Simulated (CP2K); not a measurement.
# A workflow on C2H7NOSi (SMILES O[SiH]1CCN1)

We compute a geometry optimisation (singlet C2H7NOSi, PM3), then energy and gradient (triplet C2H7NOSi, PM3), then a structure relaxation (triplet C2H7NOSi, PM3), then energy and gradient (singlet C2H7NOSi, PM3) of C2H7NOSi. 

The results are computed with CP2K 2026.2.

## 1. The system as given

C2H7NOSi has 12 atoms, charge 0, and is taken as a singlet. SMILES: `O[SiH]1CCN1`. Geometry: a rough force-field guess. This is one conformer, not always the lowest. The run starts from this shape.

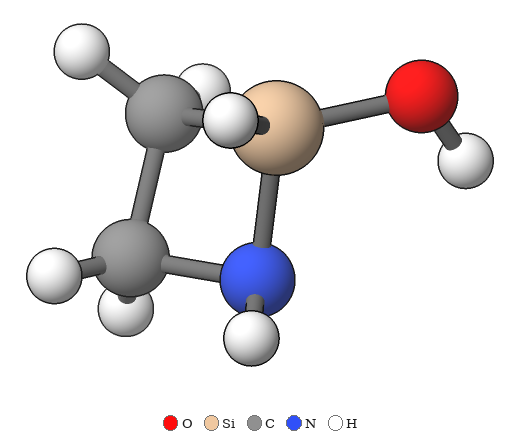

Viewed from a chosen angle; oxygen red, silicon light orange, carbon grey, nitrogen blue, hydrogen white.

## 2. A structure relaxation at PM3 (run 1)

molecule.xyz reads:

```xyz
12

O     -1.642400     0.039300     1.697300
Si    -0.168400    -0.041700     1.097000
C      0.135400    -1.135300    -0.381000
C      0.676500     0.178100    -1.106700
N     -0.159300     1.048200    -0.216500
H     -2.314200     0.503600     1.059400
H      0.956300     0.336700     2.018100
H     -0.689000    -1.593200    -0.788300
H      0.959800    -1.870000    -0.221900
H      1.690700     0.348200    -1.067900
H      0.274700     0.219500    -2.130700
H      0.357000     1.911500     0.075100
```

gas.inp reads:

```
&GLOBAL
 PROJECT_NAME gas
 RUN_TYPE GEO_OPT
 PRINT_LEVEL LOW
&END GLOBAL

&FORCE_EVAL
 METHOD QS
 &DFT
  &QS
   METHOD PM3
   EPS_DEFAULT 1.0E-10
   &SE
    &COULOMB
     CUTOFF [angstrom] 50
     RC_RANGE [angstrom] 0
    &END COULOMB
    &EXCHANGE
     CUTOFF [angstrom] 50
     RC_RANGE [angstrom] 0
    &END EXCHANGE
   &END SE
  &END QS
  &POISSON
   PERIODIC NONE
   POISSON_SOLVER ANALYTIC
  &END POISSON
  &SCF
   SCF_GUESS ATOMIC
   EPS_SCF 1.0E-07
   MAX_SCF 150
   &DIAGONALIZATION
    ALGORITHM STANDARD
   &END DIAGONALIZATION
   &MIXING
    METHOD DIRECT_P_MIXING
    ALPHA 0.4
   &END MIXING
  &END SCF
  &PRINT
   &MOMENTS
    PERIODIC F
    REFERENCE COM
    MAX_MOMENT 1
   &END MOMENTS
   &MULLIKEN OFF
   &END MULLIKEN
   &HIRSHFELD OFF
   &END HIRSHFELD
  &END PRINT
 &END DFT
 &SUBSYS
  &CELL
   ABC 16 15.8 16.1
   PERIODIC NONE
  &END CELL
  &TOPOLOGY
   COORD_FILE_NAME molecule.xyz
   COORD_FILE_FORMAT XYZ
   &CENTER_COORDINATES
   &END CENTER_COORDINATES
  &END TOPOLOGY
 &END SUBSYS
&END FORCE_EVAL

&MOTION
 &GEO_OPT
  OPTIMIZER LBFGS
  MAX_ITER 100
  MAX_FORCE 4.5E-04
  RMS_FORCE 3.0E-04
 &END GEO_OPT
 &PRINT
  &TRAJECTORY
   &EACH
    GEO_OPT 1
   &END EACH
  &END TRAJECTORY
  &FORCES ON
   &EACH
    GEO_OPT 1
   &END EACH
  &END FORCES
  &RESTART OFF
  &END RESTART
  &RESTART_HISTORY OFF
  &END RESTART_HISTORY
 &END PRINT
&END MOTION
```

Command:

```
$ OMP_NUM_THREADS=1 cp2k.psmp -i gas.inp -o gas.out
```

Output:

```text
CP2K| version string:                                       CP2K version 2026.2
[...]
 GLOBAL| Method name                                                        CP2K
[...]
 GLOBAL| Run type                                                        GEO_OPT
[...]
                             - Atoms:                                         12
[...]
                             - Spherical basis functions:                     27
[...]
 Number of electrons:                                                         30
[...]
     1 P_Mix/Diag. 0.40E+00    0.0     0.78049210       -24.6118511094 -2.46E+01
[...]
  *** SCF run converged in    21 steps ***
[...]
 ENERGY| Total FORCE_EVAL ( QS ) energy [hartree]            -32.103151972887986
[...]
 OPT| Step number                                                              1
[...]
 OPT| Total energy [hartree]                                      -32.1366159390
[...]
 OPT| Step number                                                             46
[...]
 OPT| Total energy [hartree]                                      -32.1611928489
[...]
    12 DIIS/Diag.  0.56E-07    0.0     0.00000007       -32.1611956987 -8.53E-14
  *** SCF run converged in    12 steps ***
  Core-core repulsion energy [eV]:                           2124.05321722920280
  Core Hamiltonian energy [eV]:                             -1368.21133609415392
  Two-electron integral energy [eV]:                        -3261.98504515564809
  Electronic energy [eV]:                                   -2999.20385867197774
  Total energy [eV]:                                         -875.15064144277494
  Atomic reference energy [eV]:                               871.53685478987245
  Heat of formation [kcal/mol]:                               -83.33590656622479
[...]
 ENERGY| Total FORCE_EVAL ( QS ) energy [hartree]            -32.161195698686107
[...]
```

Run time: 1.5 s. Hardware: 1 thread of Arm Neoverse V1, shared host.

Steps, from the record of the run:

```csv
step,energy from the first frame kept (eV),largest force (eV/Å)
1,0.0000,1.5664
3,-0.3067,0.7444
5,-0.4236,0.7853
7,-0.5226,0.7119
9,-0.5803,0.3814
11,-0.6043,0.2153
13,-0.6158,0.1684
15,-0.6230,0.2582
17,-0.6270,0.1306
19,-0.6316,0.2020
21,-0.6387,0.5175
23,-0.6467,0.1341
25,-0.6503,0.4147
27,-0.6538,0.0888
29,-0.6574,0.2925
31,-0.6610,0.1029
33,-0.6631,0.1891
35,-0.6648,0.0505
37,-0.6659,0.0966
39,-0.6670,0.1022
41,-0.6675,0.0312
43,-0.6679,0.0679
45,-0.6685,0.1277
47,-0.6688,0.0221
48,-0.6688,0.0221
```

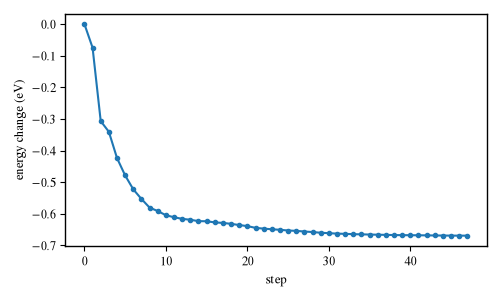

Energy along the run.

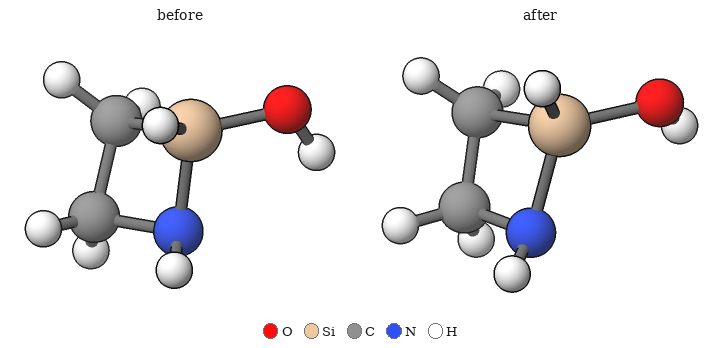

Before and after, at one scale.

After the run. Bond lengths: O1–Si2 1.686 Å, Si2–C3 1.914 Å, C3–C4 1.535 Å, Si2–N5 1.808 Å, C4–N5 1.497 Å, O1–H6 0.945 Å, Si2–H7 1.500 Å, C3–H8 1.097 Å, C3–H9 1.096 Å, C4–H10 1.107 Å, C4–H11 1.106 Å, N5–H12 0.992 Å. Some angles: O1–Si2–C3 117.0°, O1–Si2–N5 113.2°, C3–Si2–N5 77.6°, Si2–C3–C4 88.1°, C3–C4–N5 100.7°, Si2–N5–C4 93.3°, O1–Si2–H7 107.7°, C3–Si2–H7 118.8°, N5–Si2–H7 120.3°, Si2–O1–H6 116.1°.

## 3. The triplet: energy and forces at PM3 (run 2)

molecule.xyz reads:

```xyz
12

O      6.530222     7.984569     9.784669
Si     8.133235     7.971973     9.262072
C      8.561709     6.812346     7.800508
C      8.855917     8.063246     6.961724
N      8.455521     9.141354     7.920818
H      5.873373     8.051102     9.108294
H      9.009798     7.955345    10.479723
H      7.727510     6.209492     7.419559
H      9.419030     6.139214     7.914815
H      9.912912     8.126912     6.639076
H      8.243511     8.142653     6.044450
H      9.095360     9.897694     7.973792
```

calc.inp reads:

```
&GLOBAL
    PROJECT calc
    RUN_TYPE ENERGY_FORCE
    PRINT_LEVEL MEDIUM
&END GLOBAL

&FORCE_EVAL
    METHOD QUICKSTEP
    &DFT
        MULTIPLICITY 3
        UKS T
        # Quickstep
        &QS
            METHOD PM3
            EPS_DEFAULT 1.0E-10
            &SE
                &COULOMB
                    CUTOFF [angstrom] 50
                    RC_RANGE [angstrom] 0
                &END COULOMB
                &EXCHANGE
                    CUTOFF [angstrom] 50
                    RC_RANGE [angstrom] 0
                &END EXCHANGE
            &END SE
        &END QS
        # cluster boundary conditions
        &POISSON
            PERIODIC NONE
            POISSON_SOLVER ANALYTIC
        &END POISSON
        &SCF
            SCF_GUESS ATOMIC
            EPS_SCF 1.0E-07
            MAX_SCF 80
            &DIAGONALIZATION
                ALGORITHM STANDARD
            &END DIAGONALIZATION
            &MIXING
                METHOD DIRECT_P_MIXING
                ALPHA 0.4
            &END MIXING
        &END SCF
        # extra output
        &PRINT
            &MOMENTS
                PERIODIC F
                REFERENCE COM
                MAX_MOMENT 1
            &END MOMENTS
            &MO ON
                ENERGIES T
                OCCUPATION_NUMBERS T
                NDIGITS 6
                &EACH
                    QS_SCF 0
                &END EACH
                ADD_LAST NUMERIC
            &END MO
            &HIRSHFELD OFF
            &END HIRSHFELD
        &END PRINT
    &END DFT
    &SUBSYS
        # vacuum box
        &CELL
            ABC 16 15.8 16.4
            PERIODIC NONE
        &END CELL
        &TOPOLOGY
            COORD_FILE_NAME molecule.xyz
            COORD_FILE_FORMAT XYZ
            &CENTER_COORDINATES
            &END CENTER_COORDINATES
        &END TOPOLOGY
    &END SUBSYS
    # extra output
    &PRINT
        &FORCES ON
        &END FORCES
    &END PRINT
&END FORCE_EVAL
```

Command:

```
$ OMP_NUM_THREADS=1 cp2k.psmp -i calc.inp > calc.out 2>&1
```

Output:

```text
CP2K| version string:                                       CP2K version 2026.2
[...]
 GLOBAL| Method name                                                        CP2K
[...]
 GLOBAL| Run type                                                   ENERGY_FORCE
[...]
                             - Atoms:                                         12
[...]
                             - Spherical basis functions:                     27
[...]
 Number of electrons:                                                         16
[...]
     1 P_Mix/Diag. 0.40E+00    0.0     0.44203430       -24.6676848545 -2.47E+01
[...]
    47 DIIS/Diag.  0.52E-07    0.0     0.00000009       -32.0716745029 -1.71E-13
  *** SCF run converged in    47 steps ***
  Core-core repulsion energy [eV]:                           2124.05306545593794
  Core Hamiltonian energy [eV]:                             -1357.09857560811633
  Two-electron integral energy [eV]:                        -3279.33827133597151
  Electronic energy [eV]:                                   -2996.76771127610209
  Total energy [eV]:                                         -872.71464582016426
  Atomic reference energy [eV]:                               871.53685478987245
  Heat of formation [kcal/mol]:                               -27.16050854194778
[...]
 SE_DIPOLE| Moment [Debye]         -1.12404222      -0.80550885       3.50172373
 SE_DIPOLE| Derivative [a.u.]       0.00000000       0.00000000       0.00000000
 ENERGY| Total FORCE_EVAL ( QS ) energy [hartree]            -32.071674502871481
[...]
```

Wall time 0.39 s (1 thread of Arm Neoverse V1, shared host).

## 4. The triplet: a structure relaxation at PM3 (run 3)

molecule.xyz is that of step 3.

gas.inp reads:

```
&GLOBAL
    PROJECT gas
    RUN_TYPE GEO_OPT
    PRINT_LEVEL LOW
&END GLOBAL

&FORCE_EVAL
    METHOD Quickstep
    &DFT
        MULTIPLICITY 3
        UNRESTRICTED_KOHN_SHAM T
        &QS
            METHOD PM3
            EPS_DEFAULT 1.0E-10
            &SE
                &COULOMB
                    CUTOFF [angstrom] 50
                    RC_RANGE [angstrom] 0
                &END COULOMB
                &EXCHANGE
                    CUTOFF [angstrom] 50
                    RC_RANGE [angstrom] 0
                &END EXCHANGE
            &END SE
        &END QS
        &POISSON
            PERIODIC NONE
            POISSON_SOLVER ANALYTIC
        &END POISSON
        &SCF
            SCF_GUESS ATOMIC
            EPS_SCF 1.0E-07
            MAX_SCF 80
            &DIAGONALIZATION
                ALGORITHM STANDARD
            &END DIAGONALIZATION
            &MIXING
                METHOD DIRECT_P_MIXING
                ALPHA 0.4
            &END MIXING
        &END SCF
        &PRINT
            &MOMENTS
                PERIODIC F
                REFERENCE COM
                MAX_MOMENT 1
            &END MOMENTS
            &MULLIKEN OFF
            &END MULLIKEN
            &HIRSHFELD OFF
            &END HIRSHFELD
        &END PRINT
    &END DFT
    &SUBSYS
        &CELL
            ABC 16 15.8 16.4
            PERIODIC NONE
        &END CELL
        &TOPOLOGY
            COORD_FILE_NAME molecule.xyz
            COORD_FILE_FORMAT XYZ
            &CENTER_COORDINATES
            &END CENTER_COORDINATES
        &END TOPOLOGY
    &END SUBSYS
&END FORCE_EVAL

&MOTION
    &GEO_OPT
        OPTIMIZER LBFGS
        MAX_ITER 100
        MAX_FORCE 4.5E-04
        RMS_FORCE 3.0E-04
    &END GEO_OPT
    &PRINT
        &TRAJECTORY
            &EACH
                GEO_OPT 1
            &END EACH
        &END TRAJECTORY
        &FORCES ON
            &EACH
                GEO_OPT 1
            &END EACH
        &END FORCES
        &RESTART OFF
        &END RESTART
        &RESTART_HISTORY OFF
        &END RESTART_HISTORY
    &END PRINT
&END MOTION
```

Command:

```
$ OMP_NUM_THREADS=1 cp2k.psmp gas.inp > gas.out
```

Output:

```text
CP2K| version string:                                       CP2K version 2026.2
[...]
 GLOBAL| Method name                                                        CP2K
[...]
 GLOBAL| Run type                                                        GEO_OPT
[...]
                             - Atoms:                                         12
[...]
                             - Spherical basis functions:                     27
[...]
 Number of electrons:                                                         16
[...]
     1 P_Mix/Diag. 0.40E+00    0.0     0.44203430       -24.6676848545 -2.47E+01
[...]
  *** SCF run converged in    47 steps ***
[...]
 ENERGY| Total FORCE_EVAL ( QS ) energy [hartree]            -32.071674502871481
[...]
 OPT| Step number                                                              1
[...]
 OPT| Total energy [hartree]                                      -32.0785056577
[...]
 OPT| Step number                                                             34
[...]
 OPT| Total energy [hartree]                                      -32.0945780172
[...]
    22 DIIS/Diag.  0.82E-07    0.0     0.00000010       -32.0945791489 -1.63E-13
  *** SCF run converged in    22 steps ***
  Core-core repulsion energy [eV]:                           2109.63017536923371
  Core Hamiltonian energy [eV]:                             -1356.56123844118429
  Two-electron integral energy [eV]:                        -3252.81369972905168
  Electronic energy [eV]:                                   -2982.96808830570990
  Total energy [eV]:                                         -873.33791293647630
  Atomic reference energy [eV]:                               871.53685478987245
  Heat of formation [kcal/mol]:                               -41.53339082847421
[...]
 ENERGY| Total FORCE_EVAL ( QS ) energy [hartree]            -32.094579148941548
[...]
```

Wall time 2.7 s (1 thread of Arm Neoverse V1, shared host).

Steps, from the record of the run:

```csv
step,energy from the first frame kept (eV),largest force (eV/Å)
1,0.0000,1.4091
3,-0.2216,1.5475
5,-0.3004,0.5126
7,-0.3742,0.6734
9,-0.4162,0.3969
11,-0.4258,0.1307
13,-0.4279,0.0737
15,-0.4294,0.0963
17,-0.4308,0.0446
19,-0.4312,0.0350
21,-0.4317,0.0494
23,-0.4325,0.0771
25,-0.4337,0.0560
27,-0.4350,0.0567
29,-0.4360,0.1754
31,-0.4368,0.0432
33,-0.4372,0.0927
35,-0.4374,0.0147
36,-0.4374,0.0147
```

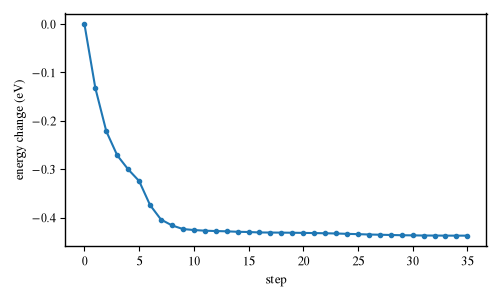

Energy along the run.

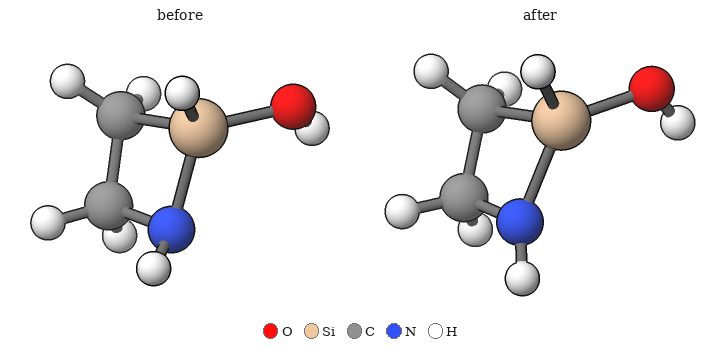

Before and after, at one scale.

After the run. Bond lengths: O1–Si2 1.696 Å, Si2–C3 1.942 Å, C3–C4 1.527 Å, Si2–N5 1.873 Å, C4–N5 1.461 Å, O1–H6 0.945 Å, Si2–H7 1.505 Å, C3–H8 1.097 Å, C3–H9 1.096 Å, C4–H10 1.107 Å, C4–H11 1.108 Å, N5–H12 0.987 Å. Some angles: O1–Si2–C3 111.7°, O1–Si2–N5 125.1°, C3–Si2–N5 73.8°, Si2–C3–C4 90.6°, C3–C4–N5 100.1°, Si2–N5–C4 95.4°, O1–Si2–H7 107.5°, C3–Si2–H7 109.6°, N5–Si2–H7 122.1°, Si2–O1–H6 115.0°.

## 5. Energy and forces at PM3 (run 4)

molecule.xyz reads:

```xyz
12

O      6.603520     7.692830     9.750231
Si     8.211340     7.897557     9.250172
C      8.654535     6.734576     7.759955
C      9.044613     7.943789     6.912223
N      8.770952     9.021936     7.860188
H      5.954642     8.060111     9.170062
H      9.095894     7.574955    10.423669
H      7.819447     6.155284     7.347687
H      9.477714     6.029847     7.926760
H     10.105358     7.948138     6.593952
H      8.437846     8.060221     5.992780
H      8.924526     9.955209     7.576782
```

run.inp reads:

```
&FORCE_EVAL
   METHOD Quickstep
   &DFT
      &QS
         METHOD PM3
         EPS_DEFAULT 1.0E-10
         &SE
            &COULOMB
               CUTOFF [angstrom] 50
               RC_RANGE [angstrom] 0
            &END COULOMB
            &EXCHANGE
               CUTOFF [angstrom] 50
               RC_RANGE [angstrom] 0
            &END EXCHANGE
         &END SE
      &END QS
      &POISSON
         PERIODIC NONE
         POISSON_SOLVER ANALYTIC
      &END POISSON
      &SCF
         SCF_GUESS ATOMIC
         EPS_SCF 1.0E-07
         MAX_SCF 150
         &DIAGONALIZATION
            ALGORITHM STANDARD
         &END DIAGONALIZATION
         &MIXING
            METHOD DIRECT_P_MIXING
            ALPHA 0.4
         &END MIXING
      &END SCF
      &PRINT
         &MOMENTS
            PERIODIC F
            REFERENCE COM
            MAX_MOMENT 1
         &END MOMENTS
         &MO ON
            ENERGIES T
            OCCUPATION_NUMBERS T
            NDIGITS 6
            &EACH
               QS_SCF 0
            &END EACH
            ADD_LAST NUMERIC
         &END MO
         &HIRSHFELD OFF
         &END HIRSHFELD
      &END PRINT
   &END DFT
   &SUBSYS
      &CELL
         ABC 16.2 15.9 16.4
         PERIODIC NONE
      &END CELL
      &TOPOLOGY
         COORD_FILE_NAME molecule.xyz
         COORD_FILE_FORMAT XYZ
         &CENTER_COORDINATES
         &END CENTER_COORDINATES
      &END TOPOLOGY
   &END SUBSYS
   &PRINT
      &FORCES ON
      &END FORCES
   &END PRINT
&END FORCE_EVAL
&GLOBAL
   PROJECT_NAME run
   RUN_TYPE ENERGY_FORCE
   PRINT_LEVEL MEDIUM
&END GLOBAL
```

Command:

```
$ OMP_NUM_THREADS=1 cp2k.psmp run.inp > run.out
```

Output:

```text
CP2K| version string:                                       CP2K version 2026.2
[...]
 GLOBAL| Method name                                                        CP2K
[...]
 GLOBAL| Run type                                                   ENERGY_FORCE
[...]
                             - Atoms:                                         12
[...]
                             - Spherical basis functions:                     27
[...]
 Number of electrons:                                                         30
[...]
     1 P_Mix/Diag. 0.40E+00    0.0     0.79056002       -24.6672554475 -2.47E+01
[...]
    24 DIIS/Diag.  0.82E-07    0.0     0.00000010       -32.1441303112 -1.63E-13
  *** SCF run converged in    24 steps ***
  Core-core repulsion energy [eV]:                           2109.63026476046298
  Core Hamiltonian energy [eV]:                             -1368.28977687834436
  Two-electron integral energy [eV]:                        -3232.05351303296857
  Electronic energy [eV]:                                   -2984.31653339482864
  Total energy [eV]:                                         -874.68626863436577
  Atomic reference energy [eV]:                               871.53685478987245
  Heat of formation [kcal/mol]:                               -72.62721435762380
[...]
 SE_DIPOLE| Moment [Debye]          0.11319907      -0.91400804       0.57021969
 SE_DIPOLE| Derivative [a.u.]       0.00000000       0.00000000       0.00000000
 ENERGY| Total FORCE_EVAL ( QS ) energy [hartree]            -32.144130311241767
[...]
```

It took 0.29 s on 1 thread of Arm Neoverse V1, shared host.

## 6. What came out

| quantity | value |
| --- | --- |
| run 1, PM3: total energy at the end | -32.16120 Eh |
| run 1, PM3: dipole moment | 1.40 D |
| run 1, PM3: heat of formation | -83.3 kcal/mol |
| triplet, run 2: total energy | -32.07167 Eh |
| triplet, run 2: dipole moment | 3.76 D |
| triplet, run 2: HOMO energy (highest over α and β) | -5.74 eV |
| triplet, run 2: heat of formation at this unrelaxed shape | -27.2 kcal/mol |
| triplet, run 2: largest force on an atom | 2.741 eV/Å |
| triplet, run 3: total energy at the end | -32.09458 Eh |
| triplet, run 3: dipole moment | 4.18 D |
| triplet, run 3: heat of formation | -41.5 kcal/mol |
| run 4, PM3: total energy | -32.14413 Eh |
| run 4, PM3: dipole moment | 1.08 D |
| run 4, PM3: HOMO energy | -8.20 eV |
| run 4, PM3: heat of formation at this unrelaxed shape | -72.6 kcal/mol |
| run 4, PM3: largest force on an atom | 2.279 eV/Å |
| adiabatic energy of the triplet above the singlet (no zero-point term) | 1.813 eV |

What this shows: The adiabatic energy of the triplet above the singlet (no zero-point term) is 1.81 eV (175 kJ/mol). The largest force (run 4, PM3) is 2.28 eV/Å: the shape isn't a stationary point for this species at this level. The optimisation (run 1, PM3) took 47 steps. The optimisation (triplet, run 3) took 35 steps.
